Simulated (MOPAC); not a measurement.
# C2H6OZn (SMILES C[CH2][Zn][OH]) at PM7

Aim: the vertical ionisation energy of C2H6OZn at PM7, from 2 runs. 

The calculation is run with MOPAC 23.2.5.

2 further runs of the same task are left out: 2 set aside as unsound or not needed.

**1. The molecule**

C2H6OZn: 10 atoms, total charge 0, spin state singlet. SMILES: `C[CH2][Zn][OH]`. The shape was relaxed beforehand at PM7.

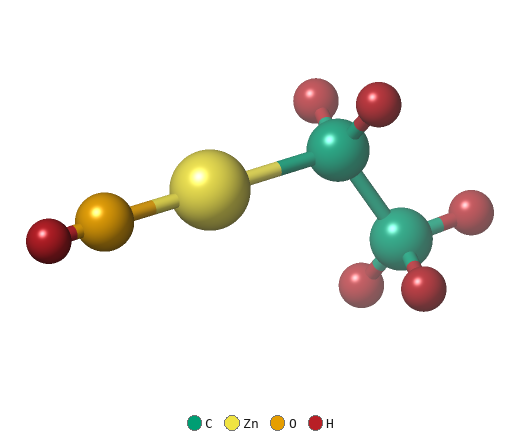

The structure, seen from a chosen angle (carbon teal, zinc yellow, oxygen amber, hydrogen red).

**2. The harmonic vibrations at PM7**

Contents of run.mop:

```
PM7 FORCE THERMO(298,398,100) AUX(PRECISION=9) THREADS=1
C2H6OZn
C[CH2][Zn][OH]
C     -0.710495 +1     1.081268 +1     0.734661 +1
C     -0.276415 +1    -0.374443 +1     0.722547 +1
Zn     0.643097 +1    -0.920251 +1    -0.942792 +1
O      1.399125 +1    -1.376992 +1    -2.307178 +1
H     -1.418762 +1     1.312001 +1    -0.070235 +1
H     -1.214297 +1     1.328636 +1     1.680296 +1
H      0.137384 +1     1.770240 +1     0.639022 +1
H      0.430856 +1    -0.591599 +1     1.531299 +1
H     -1.132831 +1    -1.051795 +1     0.818625 +1
H      1.800737 +1    -1.595226 +1    -3.046955 +1
```

On the command line:

```console
$ mopac run.mop
```

run.out:

```text
MOPAC v23.2.5
PM7 CALCULATION RESULTS
[...]
           Empirical Formula: C2 H6 O Zn  =    10 atoms
      MOLECULAR POINT GROUP   :   Cs
[...]
 DIPOLE           X         Y         Z       TOTAL
 POINT-CHG.    -0.851    -2.023     0.001     2.194
 HYBRID         0.514     1.202     0.000     1.308
 SUM           -0.336    -0.821     0.001     0.887
          GRADIENT NORM =   0.02985
[...]
          ZERO POINT ENERGY      43.231 KCAL/MOL
[...]
 FREQUENCY           103.87         C  1 -- C  2         +21.7% (339.6%)      0.0%
[...]
 FREQUENCY           118.48         C  1 -- H  7         +17.0% (237.2%)      4.1%
[...]
 FREQUENCY          2693.92         C  2 -- H  8         +29.5% ( 55.9%)     97.8%
[...]
 FREQUENCY          2746.96         C  2 -- H  9         +46.6% ( 67.1%)     97.0%
[...]
 FREQUENCY          2777.99         C  1 -- H  5         +33.5% ( 55.8%)     95.9%
[...]
 FREQUENCY          2854.54         O  4 -- H 10         +99.5% (100.0%)    100.0%
[...]
   TEMP. (K)   PARTITION FUNCTION   H.O.F.    ENTHALPY  HEAT CAPACITY ENTROPY
                                   KCAL/MOL   CAL/MOLE    CAL/K/MOL  CAL/K/MOL
 298.00  VIB.     0.4248D+02                  2629.7943    15.9860    16.2748
         ROT.     0.7541D+05                   888.2803     2.9808    25.2984
         INT.     0.3203D+07                  3518.0746    18.9668    41.5732
         TRA.     0.1137D+28                  1480.4672     4.9680    40.0389
         TOT.                      -45.979    4998.5418    23.9349    81.6121
 298.00  VIB.     0.4248D+02                  2629.7943    15.9860    16.2748
         ROT.     0.7541D+05                   888.2803     2.9808    25.2984
[...]
           FORCE CONSTANT IN CARTESIAN COORDINATES (Millidynes/A)
    ATOM   CHEMICAL       X               Y               Z
   NUMBER   SYMBOL  FORCE CONSTANT  FORCE CONSTANT  FORCE CONSTANT
      1       C        7.082050        6.150425        6.383630
      2       C        6.838083        5.257033        5.899502
      3      Zn        1.530303        5.905426        0.380271
      4       O        1.240535        6.340680        0.109421
      5       H        1.316756        1.287418        2.841442
      6       H        1.255801        3.600450        0.572030
      7       H        1.316826        1.287567        2.841224
      8       H        1.264548        1.198956        2.864552
      9       H        1.264615        1.199111        2.864330
     10       H        0.692936        3.918916        0.026851
[...]
 * JOB ENDED NORMALLY *
[...]
```

Run time: 0.08 s. Hardware: 1 thread of Intel Xeon 6975P-C (Granite Rapids), shared host.

**3. The doublet cation: the energy at PM7**

Contents of calc.mop:

```
DOUBLET UHF DISP 1SCF CHARGE=1 PM7 THREADS=1 AUX(PRECISION=6)
C2H6OZn energy

C     -0.710495 +1     1.081268 +1     0.734661 +1
C     -0.276415 +1    -0.374443 +1     0.722547 +1
Zn     0.643097 +1    -0.920251 +1    -0.942792 +1
O      1.399125 +1    -1.376992 +1    -2.307178 +1
H     -1.418762 +1     1.312001 +1    -0.070235 +1
H     -1.214297 +1     1.328636 +1     1.680296 +1
H      0.137384 +1     1.770240 +1     0.639022 +1
H      0.430856 +1    -0.591599 +1     1.531299 +1
H     -1.132831 +1    -1.051795 +1     0.818625 +1
H      1.800737 +1    -1.595226 +1    -3.046955 +1
```

On the command line:

```console
$ mopac calc.mop
```

calc.out:

```text
MOPAC v23.2.5
PM7 CALCULATION RESULTS
[...]
           Empirical Formula: C2 H6 O Zn  =    10 atoms
      MOLECULAR POINT GROUP   :   Cs
[...]
     SCF FIELD WAS ACHIEVED
[...]
                              SUM =        178.17556 KCAL/MOL = FINAL HEAT OF FORMATION
          TOTAL ENERGY            =       -640.28433 EV
          ELECTRONIC ENERGY       =      -1744.44357 EV
          CORE-CORE REPULSION     =       1104.15924 EV
          COSMO AREA              =        109.12 SQUARE ANGSTROMS
          COSMO VOLUME            =         85.57 CUBIC ANGSTROMS
          IONIZATION POTENTIAL    =         15.912106 EV
          ALPHA SOMO LUMO (EV)    =        -15.915 -3.571
          BETA  SOMO LUMO (EV)    =        -15.912 -9.327
          NO. OF ALPHA ELECTRONS  =         11
          NO. OF BETA  ELECTRONS  =         10
          MOLECULAR WEIGHT        =        111.4488         POINT GROUP:  Cs
[...]
                             CARTESIAN COORDINATES
   1    C       -0.710495000     1.081268000     0.734661000
   2    C       -0.276415000    -0.374443000     0.722547000
   3   Zn        0.643097000    -0.920251000    -0.942792000
   4    O        1.399125000    -1.376992000    -2.307178000
   5    H       -1.418762000     1.312001000    -0.070235000
   6    H       -1.214297000     1.328636000     1.680296000
   7    H        0.137384000     1.770240000     0.639022000
   8    H        0.430856000    -0.591599000     1.531299000
   9    H       -1.132831000    -1.051795000     0.818625000
  10    H        1.800737000    -1.595226000    -3.046955000
           Empirical Formula: C2 H6 O Zn  =    10 atoms
[...]
              NET ATOMIC CHARGES AND DIPOLE CONTRIBUTIONS
  ATOM NO.   TYPE          CHARGE      No. of ELECS.   s-Pop       p-Pop
    1          C          -0.409840        4.4098     1.06565     3.34418
    2          C          -0.190800        4.1908     1.06959     3.12121
    3         Zn           0.988527        1.0115     0.56646     0.44501
    4          O          -0.883483        6.8835     1.56486     5.31862
    5          H           0.201579        0.7984     0.79842
    6          H           0.255590        0.7444     0.74441
    7          H           0.201588        0.7984     0.79841
    8          H           0.212337        0.7877     0.78766
    9          H           0.212340        0.7877     0.78766
   10          H           0.412163        0.5878     0.58784
 DIPOLE           X         Y         Z       TOTAL
 POINT-CHG.    -3.320     2.596     5.610     7.016
 HYBRID         0.064    -0.117    -0.064     0.148
 SUM           -3.256     2.479     5.545     6.892
[...]
                    (S**2)  =    0.752235
[...]
 * JOB ENDED NORMALLY *
[...]
```

It took 0.02 s on 1 thread of Intel Xeon 6975P-C (Granite Rapids), shared host.

**4. Results**

Level: PM7.

| quantity | value |
| --- | --- |
| run 2, PM7: heat of formation | -46.0 kcal/mol |
| run 2, PM7: lowest harmonic wavenumber | 104 cm⁻¹ |
| run 2, PM7: highest harmonic wavenumber | 2855 cm⁻¹ |
| run 2, PM7: zero-point energy | 180.9 kJ/mol |
| doublet cation: total energy | -23.53002 Eh |
| doublet cation: HOMO energy (over α and β) | -15.91 eV |
| doublet cation: LUMO energy (over α and β) | -9.33 eV |
| doublet cation: dispersion energy | -1.23 kJ/mol |
| doublet cation: heat of formation | 178.2 kcal/mol |
| doublet cation: ⟨S²⟩ | 0.752 |
| vertical ionisation energy (to the doublet cation) | 9.720 eV |

In words: The vertical ionisation energy comes to 9.72 eV (224 kcal/mol). All 24 modes (run 2, PM7) are real, so the shape is a minimum at this level.
